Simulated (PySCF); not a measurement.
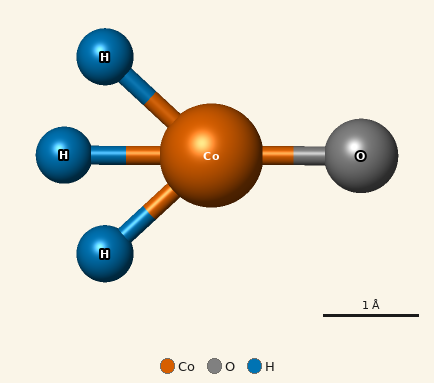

Figure 1. The input geometry (ball-and-stick view, seen on its broad side). Sticks mark near contacts. Bond lengths as drawn: Co–H 1.53 to 1.55 Å and Co–O 1.58 Å.

**Frequency calculation, with input and output: CoOH$_{3}$**

The run: frequency calculation of CoOH$_{3}$. Method and program: RKS-based PBE0, Co def2-TZVP, O def2-TZVP, H def2-TZVP; non-relativistic Hamiltonian; density fitting (PySCF 2.14.0).

### Input
```python
from pyscf import gto, scf, dft
mol = gto.M(atom='''
Co    -0.000000     0.275290     0.000000
O      0.000000    -1.300224     0.000000
H      1.041590     1.396252     0.000000
H     -0.000000     1.825232     0.000000
H     -1.041590     1.396252     0.000000''',
    basis={'Co': 'def2-TZVP', 'O': 'def2-TZVP', 'H': 'def2-TZVP'},
    charge=0, spin=0)
mf = dft.RKS(mol, xc='PBE0')
mf.grids.atom_grid = (75, 302)
aux = {'Co': 'def2-universal-JKFIT', 'O': 'def2-universal-JKFIT', 'H': 'def2-universal-JKFIT'}
mf = mf.density_fit(auxbasis=aux)
mf.conv_tol = 1e-09
mf.diis_space = 10
mf.max_cycle = 60
mf.verbose = 4
mf.kernel()
```

The script is an equivalent of the set-up of the self-consistent field. The run itself was carried out by a driver, which started from the orbitals of the step before it where there was one and computed the further properties.

Launch command:
```bash
OMP_NUM_THREADS=2 python axn.py task.json out
```

### The program's output
```
init E= -1459.35261862034
  HOMO = -0.281317173788279  LUMO = -0.161738384893425  gap/eV = 3.25390
cycle= 1 E= -1459.35261861694  delta_E= 3.4e-09  |g|= 0.000176  |ddm|= 5.38e-05
  HOMO = -0.28129794875217  LUMO = -0.161709653555022  gap/eV = 3.25416
cycle= 2 E= -1459.35261847243  delta_E= 1.45e-07  |g|= 0.00114  |ddm|= 0.00035
  HOMO = -0.281314024670768  LUMO = -0.161733933985396  gap/eV = 3.25394
cycle= 3 E= -1459.35261862042  delta_E= -1.48e-07  |g|= 6.59e-06  |ddm|= 0.000305
  HOMO = -0.281314417805115  LUMO = -0.161734352960671  gap/eV = 3.25394
cycle= 4 E= -1459.35261862043  delta_E= -6.82e-12  |g|= 1.31e-07  |ddm|= 3.41e-06
  HOMO = -0.281314441989036  LUMO = -0.161734385574668  gap/eV = 3.25394
Extra cycle  E= -1459.35261862043  delta_E= -2.27e-13  |g|= 8.58e-07  |ddm|= 2.77e-07
converged SCF energy = -1459.35261862043
```

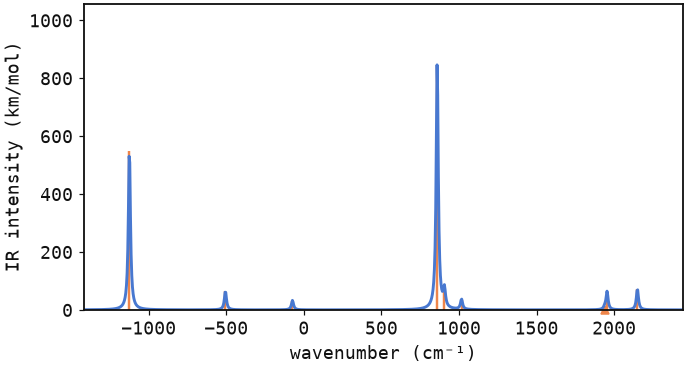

Figure 2. Harmonic infrared spectrum, unscaled: sticks (degenerate modes added up, dark ones marked on the axis) with a Lorentzian envelope of 16 cm⁻¹ full width, scaled to the tallest stick; imaginary modes are drawn at negative wavenumbers. 9 modes from 1125i to 2150 cm⁻¹, 3 imaginary beyond 8i (1125i, 506i, 74i cm⁻¹): not a minimum. The strongest line is at 859 cm⁻¹ (846 km/mol). All modes, in cm⁻¹ (km/mol): 1125i (549), 506i (64), 74i (32), 859 (846), 906 (61), 1016 (35), 1939 (7.6), 1954 (62), 2150 (71).

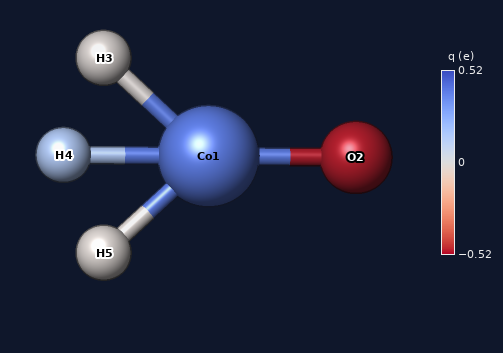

Figure 3. Mulliken charges, as the colour of each atom (ball-and-stick view, seen on its broad side; atoms are numbered from 1 in the order of the input). By element: Co +0.39, O −0.49 and H −0.02 to +0.14 e.

### Key numbers

| quantity | value |
| --- | --- |
| outcome | converged |
| total energy | −1459.352619 hartree |
| HOMO | −7.65 eV |
| LUMO | −4.40 eV |
| zero-point energy | 0.020104 hartree |
| dipole moment | 3.42 D |
| wavenumbers, lowest and highest | 1125i and 2150 cm⁻¹ |
| hardware | 2 threads of INTEL XEON PLATINUM @ 2.30GHz (Emerald Rapids), 24 GiB of memory available, shared host |
| wall time | 47 s (CPU time 90 s) |
| peak memory | 1.3 GiB |
